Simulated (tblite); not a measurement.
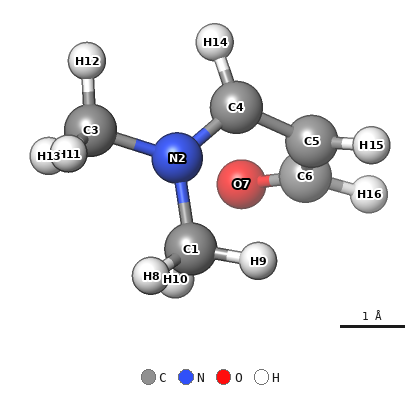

Fig. 1: The structure as given in the input (ball-and-stick view, seen at a tilt; atoms are numbered from 1 in the order of the input).

## Run report: C₅H₉NO, saddle-point search

The run: saddle-point search of C₅H₉NO. Method and program: GFN2-xTB saddle search (eigenvector following) and harmonic vibrations, gas phase (tblite 0.8.0).

Input file:
```
{"job": {"xc": "GFN2-xTB", "basis": "xTB", "kind": "saddle"}, "charge": 0, "multiplicity": 1}
C      0.577295    -0.962428    -0.896345
N      0.683957     0.291959    -0.191198
C      1.961616     0.541106     0.429447
C     -0.381623     1.019416     0.056949
C     -1.687717     0.526553    -0.226871
C     -2.228531    -0.426697     0.637020
O     -1.719325    -0.950792     1.633109
H      1.522694    -1.192289    -1.386405
H     -0.224959    -0.887304    -1.630356
H      0.323441    -1.764393    -0.199431
H      2.753666     0.471514    -0.317882
H      1.976442     1.532924     0.878220
H      2.150570    -0.200845     1.208890
H     -0.195196     1.851288     0.732790
H     -2.229719     0.804825    -1.109697
H     -3.282613    -0.654838     0.381761
```

The first line tells a small driver script what to run in tblite; the rest is the geometry in Å.

Run on 1 CPU thread, shared host.

Launch command:
```bash
OMP_NUM_THREADS=1 python <driver script> task.json out
```

Log:
```
step      E/eV     max force
  0    -603.83552   0.7209
  1    -603.82155   0.6353
  2    -603.80083   0.5406
  3    -603.77978   0.4277
  4    -603.76048   0.2388
  5    -603.75641   0.2875
  6    -603.76583   0.1259
  7    -603.76811   0.2781
  8    -603.76850   0.0574
  9    -603.77107   0.0814
 10    -603.77347   0.0984
 11    -603.77587   0.0722
 12    -603.77765   0.1605
 13    -603.77711   0.0427
 14    -603.77848   0.0642
 15    -603.77957   0.0762
 16    -603.78055   0.0414
 17    -603.78098   0.0432
 18    -603.78115   0.0122
 19    -603.78119   0.0171
 20    -603.78120   0.0030
lowest wavenumbers (cm-1): -1177.5 88.5 115.1 129.9 154.3 230.8
```

Trajectory as extended XYZ (Å, eV, eV/Å), 12 frames, from step=0 to step=20:
```
16
Properties=species:S:1:pos:R:3:forces:R:3 step=0 energy=-603.83552
C     0.5773   -0.9624   -0.8963   -0.0050   0.0090   0.0090
N     0.6840    0.2920   -0.1912   -0.0310  -0.2240   0.5320
C     1.9616    0.5411    0.4294   -0.0030  -0.0070  -0.0030
C    -0.3816    1.0194    0.0569    0.1020  -0.2720   0.0010
C    -1.6877    0.5266   -0.2269    0.0680  -0.1380  -0.0460
C    -2.2285   -0.4267    0.6370    0.2160  -0.3880  -0.2980
O    -1.7193   -0.9508    1.6331   -0.0070  -0.0050   0.0000
H     1.5227   -1.1923   -1.3864   -0.0180   0.0180   0.0040
H    -0.2250   -0.8873   -1.6304   -0.0030  -0.0190   0.0210
H     0.3234   -1.7644   -0.1994   -0.0040   0.0000  -0.0160
H     2.7537    0.4715   -0.3179    0.0050   0.0130   0.0080
H     1.9764    1.5329    0.8782   -0.0010  -0.0120  -0.0060
H     2.1506   -0.2008    1.2089    0.0100   0.0050   0.0030
H    -0.1952    1.8513    0.7328   -0.0520   0.4520  -0.5580
H    -2.2297    0.8048   -1.1097   -0.2860   0.5610   0.3510
H    -3.2826   -0.6548    0.3818    0.0080   0.0060  -0.0030
16
Properties=species:S:1:pos:R:3:forces:R:3 step=1 energy=-603.82155
C     0.5935   -0.9651   -0.9093    0.0060  -0.0160   0.0270
N     0.6872    0.2736   -0.1752   -0.0110  -0.1830   0.3780
C     1.9663    0.5381    0.4330    0.0090  -0.0100   0.0110
C    -0.3808    0.9966    0.0629    0.0690  -0.1780  -0.0100
C    -1.6844    0.5051   -0.2318    0.0520  -0.1500  -0.0010
C    -2.2542   -0.4096    0.6548    0.1890  -0.3170  -0.1730
O    -1.7801   -0.8945    1.6891   -0.0360   0.0080  -0.1320
H     1.5325   -1.1609   -1.4279   -0.0360   0.0210   0.0310
H    -0.2275   -0.8915   -1.6233    0.0090  -0.0130   0.0410
H     0.3747   -1.7892   -0.2266    0.0050  -0.0060  -0.0270
H     2.7525    0.4997   -0.3238   -0.0130   0.0060   0.0190
H     1.9648    1.5218    0.8998    0.0040  -0.0210  -0.0010
H     2.1774   -0.2148    1.1960    0.0250   0.0120   0.0050
H    -0.2036    1.8425    0.7251   -0.0310   0.3810  -0.4960
H    -2.2156    0.7859   -1.1209   -0.2530   0.4830   0.3260
H    -3.3027   -0.6378    0.3782    0.0120  -0.0160   0.0010
16
Properties=species:S:1:pos:R:3:forces:R:3 step=3 energy=-603.77978
C     0.6298   -0.9746   -0.9261    0.0120  -0.0310   0.0410
N     0.6977    0.2415   -0.1510    0.0370  -0.1180   0.1640
C     1.9830    0.5399    0.4268    0.0520  -0.0140   0.0270
C    -0.3787    0.9479    0.0817    0.0130  -0.0690  -0.0090
C    -1.6818    0.4634   -0.2252   -0.0040  -0.1790   0.1080
C    -2.3262   -0.3698    0.6923    0.1700  -0.1450  -0.0420
O    -1.9281   -0.8000    1.7840   -0.0580   0.0490  -0.3300
H     1.5638   -1.1189   -1.4711   -0.0470   0.0140   0.0440
H    -0.2073   -0.9040   -1.6211    0.0050  -0.0150   0.0460
H     0.4546   -1.8305   -0.2711    0.0150  -0.0010  -0.0170
H     2.7470    0.5855   -0.3569   -0.0850  -0.0040   0.0870
H     1.9470    1.4960    0.9497    0.0170  -0.0740  -0.0230
H     2.2579   -0.2449    1.1390    0.0080   0.0780  -0.0480
H    -0.2136    1.8190    0.7172   -0.0090   0.2240  -0.3180
H    -2.1862    0.7482   -1.1295   -0.1710   0.3060   0.2450
H    -3.3591   -0.5988    0.3613    0.0460  -0.0220   0.0250
16
Properties=species:S:1:pos:R:3:forces:R:3 step=5 energy=-603.75641
C     0.6680   -1.0007   -0.9128   -0.0720  -0.0070  -0.0240
N     0.7135    0.2140   -0.1363    0.1310   0.0240   0.0200
C     2.0114    0.5592    0.3923    0.1070  -0.0610   0.0000
C    -0.3729    0.8907    0.1281   -0.0700  -0.0240   0.0020
C    -1.6856    0.4475   -0.1990    0.0270   0.0010   0.0070
C    -2.4275   -0.3181    0.6968   -0.0610   0.0900   0.0210
O    -2.1063   -0.7658    1.8033    0.0130  -0.0130  -0.1200
H     1.5751   -1.0939   -1.5070    0.0010   0.0000  -0.0330
H    -0.2112   -0.9794   -1.5571    0.0310  -0.0080   0.0380
H     0.5811   -1.8623   -0.2499    0.0130  -0.0380   0.0220
H     2.7318    0.7038   -0.4277   -0.1920  -0.0360   0.2110
H     1.9434    1.4783    0.9775    0.0460  -0.1150  -0.0540
H     2.3773   -0.2523    1.0398   -0.0910   0.2140  -0.1670
H    -0.2104    1.7561    0.7749   -0.0080   0.0180   0.0090
H    -2.1473    0.7584   -1.1187    0.0290  -0.0350   0.0350
H    -3.4403   -0.5355    0.2958    0.0970  -0.0100   0.0330
16
Properties=species:S:1:pos:R:3:forces:R:3 step=7 energy=-603.76811
C     0.6635   -1.0098   -0.8922   -0.0160  -0.1570  -0.0900
N     0.7107    0.2108   -0.1260    0.0080  -0.0180  -0.0070
C     2.0067    0.5511    0.4017    0.0070   0.0000   0.0010
C    -0.3711    0.9004    0.1260   -0.0040  -0.0050   0.0000
C    -1.6843    0.4750   -0.2141    0.0080   0.0020  -0.0030
C    -2.4275   -0.3031    0.6683   -0.0100   0.0130   0.0090
O    -2.0979   -0.7803    1.7589   -0.0040   0.0010  -0.0110
H     1.4873   -1.0269   -1.6181   -0.2160  -0.0190   0.1540
H    -0.3060   -1.0640   -1.4031    0.2390  -0.0140   0.1320
H     0.7536   -1.8750   -0.2187   -0.0070   0.2030  -0.1900
H     2.7176    0.7029   -0.4144   -0.0100  -0.0020   0.0140
H     1.9476    1.4601    0.9971    0.0020  -0.0060  -0.0020
H     2.3733   -0.2616    1.0328   -0.0050   0.0120  -0.0080
H    -0.2061    1.7622    0.7780   -0.0020  -0.0030   0.0050
H    -2.1319    0.7782   -1.1413    0.0050  -0.0070  -0.0030
H    -3.4357   -0.5200    0.2652    0.0040   0.0000  -0.0010
16
Properties=species:S:1:pos:R:3:forces:R:3 step=9 energy=-603.77107
C     0.6626   -1.0100   -0.8921   -0.0040  -0.0470  -0.0250
N     0.7109    0.2108   -0.1260    0.0030  -0.0060  -0.0010
C     2.0067    0.5513    0.4021    0.0010   0.0000   0.0000
C    -0.3709    0.9010    0.1247   -0.0010  -0.0020   0.0000
C    -1.6836    0.4743   -0.2149    0.0020   0.0000  -0.0010
C    -2.4259   -0.3032    0.6689   -0.0040   0.0050   0.0010
O    -2.0952   -0.7798    1.7593   -0.0030   0.0010  -0.0040
H     1.4838   -1.0327   -1.6119   -0.0690   0.0000   0.0380
H    -0.2994   -1.0622   -1.4046    0.0650  -0.0100   0.0470
H     0.7459   -1.8715   -0.2230    0.0110   0.0580  -0.0560
H     2.7164    0.7083   -0.4135   -0.0020  -0.0010   0.0030
H     1.9463    1.4573    1.0017    0.0010  -0.0010   0.0010
H     2.3751   -0.2631    1.0291   -0.0010   0.0020   0.0000
H    -0.2062    1.7640    0.7751    0.0000  -0.0010   0.0020
H    -2.1322    0.7767   -1.1418    0.0020   0.0000  -0.0010
H    -3.4342   -0.5211    0.2668    0.0000   0.0020  -0.0020
16
Properties=species:S:1:pos:R:3:forces:R:3 step=10 energy=-603.77347
C     0.6658   -1.0130   -0.8894   -0.0030  -0.0560  -0.0290
N     0.7113    0.2069   -0.1222    0.0030  -0.0070  -0.0020
C     2.0069    0.5495    0.4048    0.0000   0.0000   0.0000
C    -0.3702    0.8985    0.1251    0.0000  -0.0010   0.0000
C    -1.6830    0.4750   -0.2185    0.0010   0.0000  -0.0010
C    -2.4318   -0.2985    0.6635   -0.0030   0.0040   0.0000
O    -2.1052   -0.7786    1.7535   -0.0030   0.0010  -0.0030
H     1.4570   -1.0115   -1.6435   -0.0790  -0.0030   0.0530
H    -0.3159   -1.0886   -1.3612    0.0780  -0.0090   0.0470
H     0.8017   -1.8734   -0.2268    0.0030   0.0720  -0.0670
H     2.7160    0.7056   -0.4113    0.0000  -0.0010   0.0010
H     1.9462    1.4563    1.0030    0.0000   0.0010   0.0010
H     2.3766   -0.2635    1.0329    0.0000   0.0000   0.0020
H    -0.2057    1.7619    0.7751    0.0000  -0.0010   0.0020
H    -2.1295    0.7843   -1.1442    0.0030  -0.0010  -0.0010
H    -3.4404   -0.5107    0.2592    0.0000   0.0020  -0.0020
16
Properties=species:S:1:pos:R:3:forces:R:3 step=12 energy=-603.77765
C     0.6715   -1.0166   -0.8857   -0.0030  -0.0920  -0.0480
N     0.7131    0.1994   -0.1134    0.0030  -0.0090  -0.0050
C     2.0083    0.5449    0.4122    0.0010   0.0040   0.0020
C    -0.3681    0.8929    0.1296   -0.0010  -0.0010   0.0000
C    -1.6807    0.4765   -0.2238   -0.0010  -0.0010  -0.0010
C    -2.4445   -0.2923    0.6499   -0.0010   0.0030   0.0020
O    -2.1289   -0.7835    1.7381   -0.0030   0.0030  -0.0080
H     1.3805   -0.9588   -1.7191   -0.1130  -0.0190   0.1100
H    -0.3493   -1.1497   -1.2566    0.1410   0.0010   0.0510
H     0.9333   -1.8696   -0.2494   -0.0290   0.1170  -0.1060
H     2.7233    0.6698   -0.4040    0.0000   0.0000   0.0010
H     1.9531    1.4696    0.9833    0.0000  -0.0030  -0.0010
H     2.3671   -0.2526    1.0663    0.0000   0.0010   0.0000
H    -0.2037    1.7563    0.7798    0.0000  -0.0010   0.0020
H    -2.1218    0.8044   -1.1458    0.0040  -0.0030   0.0020
H    -3.4532   -0.4907    0.2385    0.0020   0.0010  -0.0010
16
Properties=species:S:1:pos:R:3:forces:R:3 step=14 energy=-603.77848
C     0.6710   -1.0143   -0.8894    0.0000  -0.0370  -0.0190
N     0.7127    0.2009   -0.1156    0.0020  -0.0040  -0.0010
C     2.0067    0.5433    0.4149    0.0030   0.0020   0.0020
C    -0.3686    0.8946    0.1268    0.0000  -0.0010   0.0010
C    -1.6812    0.4764   -0.2245    0.0000   0.0000  -0.0010
C    -2.4406   -0.2930    0.6524   -0.0010   0.0010   0.0000
O    -2.1213   -0.7813    1.7408   -0.0030   0.0000  -0.0030
H     1.3796   -0.9574   -1.7193   -0.0490  -0.0060   0.0410
H    -0.3461   -1.1462   -1.2627    0.0540  -0.0030   0.0250
H     0.9294   -1.8666   -0.2561   -0.0060   0.0470  -0.0420
H     2.7273    0.6583   -0.3978   -0.0020   0.0000   0.0030
H     1.9529    1.4723    0.9792    0.0010  -0.0040  -0.0020
H     2.3570   -0.2514    1.0771    0.0000   0.0030  -0.0020
H    -0.2045    1.7581    0.7770    0.0000  -0.0010   0.0010
H    -2.1247    0.8009   -1.1464    0.0020   0.0000   0.0000
H    -3.4497   -0.4946    0.2438    0.0000   0.0020  -0.0020
16
Properties=species:S:1:pos:R:3:forces:R:3 step=16 energy=-603.78055
C     0.6721   -1.0184   -0.8820    0.0000  -0.0230  -0.0130
N     0.7142    0.1958   -0.1069    0.0010  -0.0020  -0.0010
C     2.0099    0.5424    0.4168    0.0010   0.0010   0.0010
C    -0.3663    0.8913    0.1336    0.0000   0.0000   0.0000
C    -1.6786    0.4791   -0.2260    0.0000   0.0000   0.0000
C    -2.4505   -0.2907    0.6396    0.0000   0.0010   0.0000
O    -2.1416   -0.7901    1.7260   -0.0010   0.0010  -0.0030
H     1.3190   -0.9308   -1.7579   -0.0290  -0.0060   0.0290
H    -0.3612   -1.1894   -1.1878    0.0360   0.0000   0.0130
H     1.0089   -1.8593   -0.2723   -0.0080   0.0290  -0.0270
H     2.7285    0.6451   -0.3992   -0.0010   0.0000   0.0020
H     1.9594    1.4789    0.9688    0.0000  -0.0020  -0.0010
H     2.3607   -0.2440    1.0886    0.0000   0.0010  -0.0010
H    -0.2016    1.7553    0.7830    0.0000   0.0000   0.0000
H    -2.1147    0.8165   -1.1469    0.0010   0.0000   0.0010
H    -3.4583   -0.4815    0.2227    0.0010   0.0010  -0.0010
16
Properties=species:S:1:pos:R:3:forces:R:3 step=18 energy=-603.78115
C     0.6718   -1.0212   -0.8760    0.0000  -0.0060  -0.0040
N     0.7152    0.1928   -0.1008    0.0000   0.0000  -0.0010
C     2.0123    0.5421    0.4176    0.0000   0.0000   0.0000
C    -0.3646    0.8899    0.1387    0.0000   0.0000   0.0000
C    -1.6766    0.4818   -0.2263    0.0000   0.0000   0.0000
C    -2.4564   -0.2899    0.6303    0.0010   0.0000   0.0000
O    -2.1547   -0.7974    1.7150    0.0000   0.0010  -0.0010
H     1.2760   -0.9162   -1.7793   -0.0080  -0.0020   0.0090
H    -0.3684   -1.2177   -1.1380    0.0110   0.0000   0.0030
H     1.0573   -1.8525   -0.2844   -0.0030   0.0080  -0.0080
H     2.7288    0.6378   -0.4011    0.0000   0.0000   0.0010
H     1.9641    1.4830    0.9622    0.0000  -0.0010   0.0000
H     2.3643   -0.2392    1.0946    0.0000   0.0000   0.0000
H    -0.1992    1.7541    0.7876    0.0000   0.0000   0.0000
H    -2.1069    0.8267   -1.1473    0.0000   0.0000   0.0000
H    -3.4629   -0.4740    0.2072    0.0010   0.0000   0.0000
16
Properties=species:S:1:pos:R:3:forces:R:3 step=20 energy=-603.78120
C     0.6718   -1.0211   -0.8761    0.0000   0.0020   0.0010
N     0.7153    0.1924   -0.1000    0.0000   0.0000   0.0000
C     2.0122    0.5410    0.4195    0.0000   0.0000   0.0000
C    -0.3642    0.8901    0.1386    0.0000   0.0000   0.0000
C    -1.6762    0.4826   -0.2272   -0.0010   0.0000   0.0000
C    -2.4566   -0.2895    0.6285    0.0000   0.0000   0.0000
O    -2.1555   -0.7979    1.7129    0.0000   0.0010  -0.0010
H     1.2605   -0.9094   -1.7883    0.0010   0.0010  -0.0020
H    -0.3700   -1.2269   -1.1229   -0.0020   0.0000   0.0000
H     1.0743   -1.8489   -0.2920    0.0010  -0.0020   0.0020
H     2.7309    0.6298   -0.3980    0.0000   0.0000   0.0010
H     1.9653    1.4851    0.9587    0.0000  -0.0010   0.0000
H     2.3602   -0.2373    1.1020    0.0000   0.0000   0.0000
H    -0.1988    1.7546    0.7873    0.0000   0.0000   0.0000
H    -2.1061    0.8284   -1.1480    0.0000   0.0000   0.0000
H    -3.4630   -0.4728    0.2049    0.0000   0.0000   0.0000
```

Results in brief:

```tsv
quantity	value
outcome	converged
total energy	−603.7812 eV
point group	C1
wall time	3.6 s
peak memory	0.2 GiB
```

Hardware: one thread of Arm Neoverse V2. The machine was shared with other jobs.
